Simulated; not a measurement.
**Run report: SrY$_{3}$, single-point calculation**

SrY$_{3}$ (8 atoms in the cell), computed with DFT, r2SCAN, plane waves, PAW, no spin polarisation.

The structure was made by swapping elements on the sites of another compound; it need not be a known phase. Figures and captions count atoms from 1; the log counts them from 0 in places.

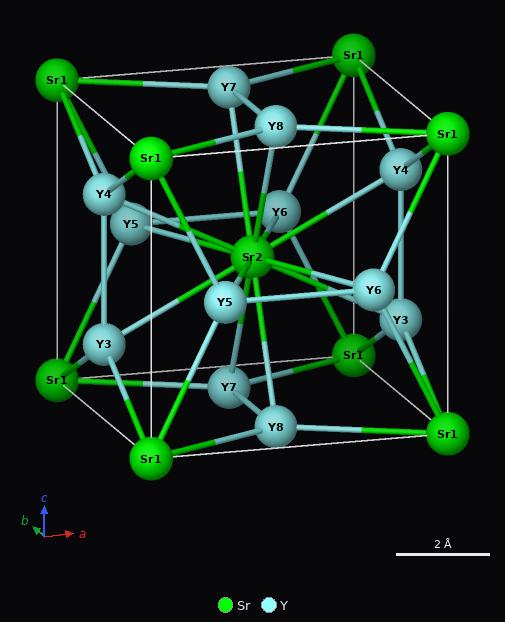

Fig. 1: The structure as given in the input (ball-and-stick view of the cell of the calculation, seen slightly off an axis; atoms are numbered from 1 in the order of the input). Near neighbours in the crystal (not all of them lie inside the picture): Sr has 12 Y at 3.76 Å; Y has 4 Sr at 3.76 Å and 2 Y at 3.36 Å.

### Input
```yaml
crystal:
  lattice:
    - [6.7266864083, 0.0, 0.0]
    - [0.0, 6.7266864083, 0.0]
    - [0.0, 0.0, 6.7266864083]
  atoms:
    - { symbol: Sr, position: [0.0, 0.0, 0.0] }
    - { symbol: Sr, position: [0.5, 0.5, 0.5] }
    - { symbol: "Y", position: [0.0, 0.5, 0.25] }
    - { symbol: "Y", position: [0.0, 0.5, 0.75] }
    - { symbol: "Y", position: [0.25, 0.0, 0.5] }
    - { symbol: "Y", position: [0.75, 0.0, 0.5] }
    - { symbol: "Y", position: [0.5, 0.75, 0.0] }
    - { symbol: "Y", position: [0.5, 0.25, 0.0] }
basis:
  ecutwfc: 500
  precision: f64
kpoints:
  mp_grid: { grid: [6, 6, 6] }
hamiltonian:
  xc: r2scan
scf:
  occupations: { method: gaussian, width: 0.1 }
  eigensolver: { kind: davidson }
output:
  forces: true
  eigenvalues: true
  stress: true
```

Run as:
```bash
dft run input.yaml --threads 1 --pin off --max-ram 2560MiB --backend cpu --events-out ev --progress --plain --runs-dir out
```

### What the program printed
```
Engine: dft, aarch64-unknown-linux-gnu
Pseudopotentials: kind: paw
Pseudopotential: Sr, paw, valence charge 10, recommended cutoff 500 eV (meta_gga), Sr.paw
Pseudopotential: Y, paw, valence charge 11, recommended cutoff 500 eV (meta_gga), Y.paw
Functional definition: r2SCAN
  parameter k0 = 0.174
  parameter k1 = 0.065
  parameter a1 = 4.9479
  exchange = r2scan_x(k0 = k0, k1 = k1, a1 = a1)
  correlation = r2scan_c
Crystal: 8 atoms, lattice volume = 304.371 Å³
Basis set: ecut = 500 eV, 7809 PW (Γ), exchange–correlation on 200×200×200 points (64 copies of the dense FFT grid, shifted against one another)
Bands: 52, of which v1, the nominal top of the filled ones, is band 43 counted from 1 (42 counted from 0)
Symmetry: 48 space group operations
Space group: Pm-3n (ITA 223), of the structure as read, at distance tolerance 6.7e-5 Å
k-points: 20 of 216
Non-local potential: Sr, projectors of the file, l = 0: 3, l = 1: 2, l = 2: 2
Non-local potential: Y, projectors of the file, l = 0: 3, l = 1: 2, l = 2: 2, l = 3: 1
PAW form: soft (Blöchl's): semilocal exchange-correlation on the pseudo side does not see the compensation charge
PAW frozen core: Sr, regenerated for the run's functional (the file was generated under x = pbe(κ = 0.804, μ = 0.2195149727645171), c = pbe(β = 0.06672455060314922))
PAW frozen core: Y, regenerated for the run's functional (the file was generated under x = pbe(κ = 0.804, μ = 0.2195149727645171), c = pbe(β = 0.06672455060314922))
PAW one-centre angular grid: Sr, 302 points (default); XC on 160 Gauss nodes
PAW one-centre angular grid: Y, 590 points (default); XC on 160 Gauss nodes
Initial density: superposition of atomic densities (neutral atoms: chi_scale 0, normalization atom), corrected by the library's trained network
Initial wavefunctions: pseudopotential atomic-orbital guess
Functional: x = r2scan, c = r2scan; τ floored in thin density (d = 2e-4 eV/Å³)
SCF iter   1: F=—  HF=-30265.238102 eV  |F-HF|=—  |Δ(HF+E_count)|=         —  Δρ=4.95e-3  dr2=9.12e-2  dr2_τ=1.92e-2  ethr=1.77e-3  ⟨swp⟩=9.1  Hψ=4755  notcnv=0
preconditioner: auto → Kerker (q_TF=auto, 2.210 Å⁻¹)  [metal: Δε(μ)=0.012 eV  Ē_g=1.786 eV  σ=0.100 eV  W_gap=0.07  n_scr=56 (ndim 8)  ℏωp=10.0 eV  f_vac=0.000  D(μ)=27.66/eV (n_scr^D=340)]
SCF iter   2: F=—  HF=-30265.450188 eV  |F-HF|=—  |Δ(HF+E_count)|=   2.12e-1  Δρ=3.70e-3  dr2=6.55e-2  dr2_τ=7.71e-4  ethr=1.06e-4  ⟨swp⟩=5.5  Hψ=2777  notcnv=0  defer=3
iter 3 solved again at ethr=5.85e-6 eV; its pass at ethr=7.62e-5 eV (dr2=5.03e-3 eV) is discarded
SCF iter   3: F=—  HF=-30265.448063 eV  |F-HF|=—  |Δ(HF+E_count)|=   2.13e-3  Δρ=9.16e-4  dr2=5.23e-3  dr2_τ=9.05e-4  ethr=5.85e-6  ⟨swp⟩=4.2  Hψ=4395  notcnv=0  defer=1
SCF iter   4: F=—  HF=-30265.448748 eV  |F-HF|=—  |Δ(HF+E_count)|=   6.84e-4  Δρ=4.90e-4  dr2=1.19e-3  dr2_τ=2.06e-5  ethr=5.85e-6  ⟨swp⟩=3.2  Hψ=2278  notcnv=0
SCF iter   5: F=—  HF=-30265.448663 eV  |F-HF|=—  |Δ(HF+E_count)|=   8.44e-5  Δρ=6.96e-5  dr2=1.59e-5  dr2_τ=2.05e-6  ethr=1.39e-6  ⟨swp⟩=4.5  Hψ=2527  notcnv=0
SCF iter   6: F=—  HF=-30265.448677 eV  |F-HF|=—  |Δ(HF+E_count)|=   1.35e-5  Δρ=2.12e-5  dr2=1.99e-6  dr2_τ=2.64e-7  ethr=1.85e-8  ⟨swp⟩=6.8  Hψ=3399  notcnv=0
SCF iter   7: F=—  HF=-30265.448677 eV  |F-HF|=—  |Δ(HF+E_count)|=   3.02e-7  Δρ=9.71e-6  dr2=6.07e-7  dr2_τ=1.23e-8  ethr=2.32e-9  ⟨swp⟩=4.5  Hψ=2370  notcnv=0
SCF iter   8: F=-30265.448677 eV  HF=-30265.448677 eV  |F-HF|=8.15e-10  |Δ(HF+E_count)|=   1.61e-8  Δρ=2.60e-6  dr2=3.06e-8  dr2_τ=2.53e-9  ethr=7.05e-10  ⟨swp⟩=4.1  Hψ=2385  notcnv=0
SCF 1 converged in 8 iterations: F = -30265.448677 eV  dr2 = 3.06e-8
  Residual-converged pass: ⟨swp⟩=4.8  Hψ=2770  notcnv=0  max |occ|·‖R‖ = 6.6e-6 eV (tolerance 6.7e-6 eV)  dr2=2.98e-8  dr2_τ=2.86e-9  dr2_onsite=9.32e-10  max |Δocc| = 1.7e-7
  greatest PAW one-centre occupation: 0.996 electrons in one spin orbital (limit 2), on the Y atom at site 3 (counted from 0), in its partial waves of l = 0
```

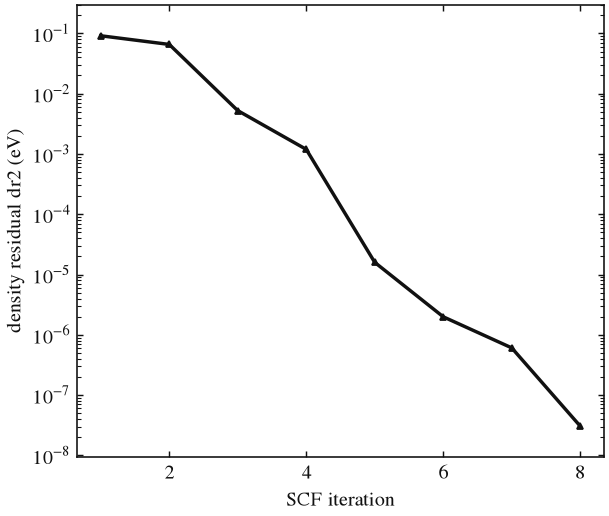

Fig. 2: Convergence of the self-consistent field: density residual dr2 against the SCF iteration. The residual falls at every step.

```
SCF converged after 8 iterations
Free energy (F): -30265.448677 eV
Harris-Foulkes:  -30265.448677 eV  (|F-HF|=8.15e-10)
Internal energy: -30265.309536 eV  (E = F + TS)
E sigma→0 (E₀):  -30265.379107 eV
Entropy (-TS):   -0.139141 eV (-17.393 meV/atom)
Fermi energy:    8.054928 eV
--- Per-component energies (eV) ---
  E_band       = -1116.226694
  E_kinetic    = 2303.404492
  E_local      = -5353.546085  (includes V_loc(G=0)·N_el)
  E_nonlocal   = 702.494329
  E_hartree    = 1595.982051
  E_xc         = -1323.700489
  E_vxc        = -1671.221199  (∫ρ·V_xc dr)
  E_paw        = -22480.893604  (= ΣΔE_a)
  E_vpaw       = -380.260796  (= ΣTr[D̂ρ^β])
  E_aug_tail   = 0.000018  (compensation charges beyond the density's cutoff)
  E_vtau       = 90.942091  (kinetic-family band-sum trace: ∫τ·v_τ [+ j·A + Jᵃ·Aᵃ] dr)
  E_ewald      = -5707.834454
  E_core_change = -1.215794  (= ΣΔE_core)
  E_smearing   = -0.139141  (= −TS)
  E_closure    = 0.000000  (closes the sum)
  Σ components = -30265.448677   (vs F -30265.448677, Δ=0.00e0)
--- Forces (eV/Å), atoms counted from 1 ---
  atom   1  Sr     0.00000000     0.00000000     0.00000000
  atom   2  Sr     0.00000000    -0.00000000     0.00000000
  atom   3  Y     -0.00000000     0.00000000     0.00000000
  atom   4  Y     -0.00000000     0.00000000     0.00000000
  atom   5  Y     -0.00000000    -0.00000000     0.00000000
  atom   6  Y     -0.00000000     0.00000000     0.00000000
  atom   7  Y      0.00000000     0.00000000     0.00000000
  atom   8  Y     -0.00000000    -0.00000000     0.00000000
  max |Σ_I F_I| component: 1.16e-17 eV/Å
--- Stress (GPa, compression-positive) ---
        0.012092       0.000000       0.000000
        0.000000       0.012092       0.000000
        0.000000       0.000000       0.012092
  P = ⅓ Tr σ = 0.0121 GPa (0.121 kbar)
--- Band table (eV; the first three rows and the last of 20) ---
  k-point 0: bands = ["-36.8465", "-36.8355", "-36.8355", "-36.7909", "-36.7909", "-36.7909", "-28.9432", "-28.9431", "-16.4295", "-16.4295", "-16.3877", "-16.1845", "-16.1845", "-16.1845", "-16.0865", "-16.0865", "-16.0865", "-16.0841", "-16.0841", "-16.0841", "-16.0560", "-16.0560", "-16.0560", "-15.8873", "-15.8873", "-15.8873", "-10.3943", "-10.3943", "-10.3943", "-10.3931", "-10.3931", "-10.3931", "3.2969", "6.0540", "6.0540", "6.7768", "7.2410", "7.2410", "7.2410", "7.3017", "7.3017", "7.3017", "7.8102", "7.8102", "7.8102", "8.0189", "8.0582", "8.0582", "8.0582", "8.3303", "8.4756", "8.4756"]
  k-point 1: bands = ["-36.8451", "-36.8361", "-36.8332", "-36.7941", "-36.7909", "-36.7909", "-28.9432", "-28.9431", "-16.4284", "-16.4153", "-16.3708", "-16.1832", "-16.1832", "-16.1766", "-16.0967", "-16.0967", "-16.0919", "-16.0823", "-16.0729", "-16.0729", "-16.0584", "-16.0584", "-16.0579", "-15.9242", "-15.8874", "-15.8874", "-10.3954", "-10.3944", "-10.3941", "-10.3941", "-10.3928", "-10.3928", "3.4294", "5.7631", "6.1683", "6.5401", "7.1191", "7.1191", "7.2918", "7.2918", "7.4551", "7.5924", "7.7423", "7.8380", "7.9758", "7.9758", "8.1349", "8.1349", "8.1779", "8.2825", "8.4371", "8.5992"]
  k-point 2: bands = ["-36.8423", "-36.8375", "-36.8259", "-36.8028", "-36.7909", "-36.7909", "-28.9432", "-28.9432", "-16.4251", "-16.4136", "-16.2857", "-16.1806", "-16.1806", "-16.1561", "-16.1078", "-16.1031", "-16.1031", "-16.0771", "-16.0674", "-16.0674", "-16.0631", "-16.0603", "-16.0603", "-16.0234", "-15.8875", "-15.8875", "-10.3974", "-10.3970", "-10.3938", "-10.3938", "-10.3920", "-10.3920", "3.8104", "5.0952", "6.3988", "6.4343", "6.9598", "6.9598", "7.2821", "7.2821", "7.5345", "7.7636", "7.9169", "7.9672", "8.1496", "8.1496", "8.1673", "8.1920", "8.2894", "8.3805", "8.3805", "8.7031"]
  k-point 19: bands = ["-36.8151", "-36.8151", "-36.8151", "-36.8151", "-36.8151", "-36.8151", "-28.9433", "-28.9433", "-16.1709", "-16.1709", "-16.1709", "-16.1709", "-16.1709", "-16.1709", "-16.1579", "-16.1579", "-16.0894", "-16.0894", "-16.0894", "-16.0894", "-16.0894", "-16.0894", "-16.0740", "-16.0740", "-16.0740", "-16.0740", "-10.3960", "-10.3960", "-10.3960", "-10.3960", "-10.3960", "-10.3960", "5.9815", "5.9815", "5.9815", "5.9815", "5.9815", "5.9815", "6.3628", "6.3628", "8.3378", "8.3378", "8.3378", "8.3378", "8.5263", "8.5263", "8.5263", "8.5263", "8.5263", "8.5263", "8.8003", "8.8003"]
```

### Summary

- outcome: converged
- space group (tolerance 0.01 Å): Pm-3n (223)
- electrons treated: 86
- free energy: −30265.4487 eV
- Fermi energy: 8.055 eV
- gap on the k-point mesh: none (metallic)
- pressure: 0.01 GPa
- largest force (length of the vector): under 0.001 eV/Å
- hardware: 1 thread of Arm Neoverse V1, 24 GiB of memory available, shared host
- wall time: 76 s
- peak memory: 1.1 GiB

### Remarks

Settings chosen away from the usual ones: scf.eigensolver.kind set to davidson; basis.precision set to f64.
